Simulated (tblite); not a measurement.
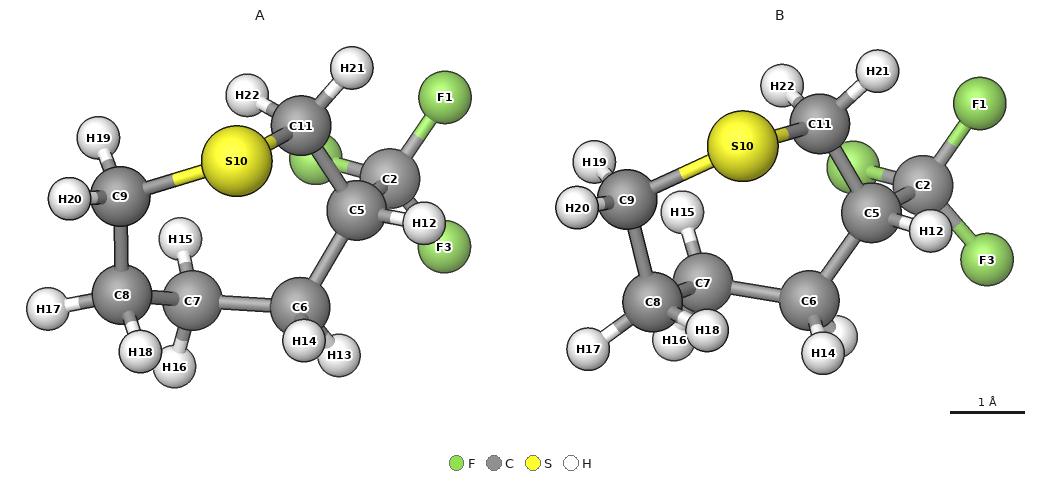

Two geometries of C7H11F3S, drawn at one scale. One is the start of a relaxation, the other its converged end. Style: ball-and-stick. Shown at a tilt.

Method: tblite 0.8.0, GFN2-xTB geometry optimisation, gas phase. 

Q: Which geometry has the lower energy?

A: Structure A is the relaxed one. An H atom moves most after the best rigid fit: 0.78 Å. By element the largest moves are H 0.78 Å, F 0.45 Å, S 0.37 Å, C 0.28 Å. Near-neighbour distances that change, for instance: C–F 1.403 → 1.341 Å, C–C 1.488 → 1.537 Å, C–H 1.133 → 1.090 Å, C–F 1.376 → 1.342 Å. Bond angles that change, for instance: C–S–C 111.1° → 99.2°, C–C–C 103.3° → 114.8°, C–C–S 105.0° → 114.2°. Groups turn about C–C by about 35°, C–C by about 25°. After 98 geometry steps the energy has fallen by 1.194 eV.
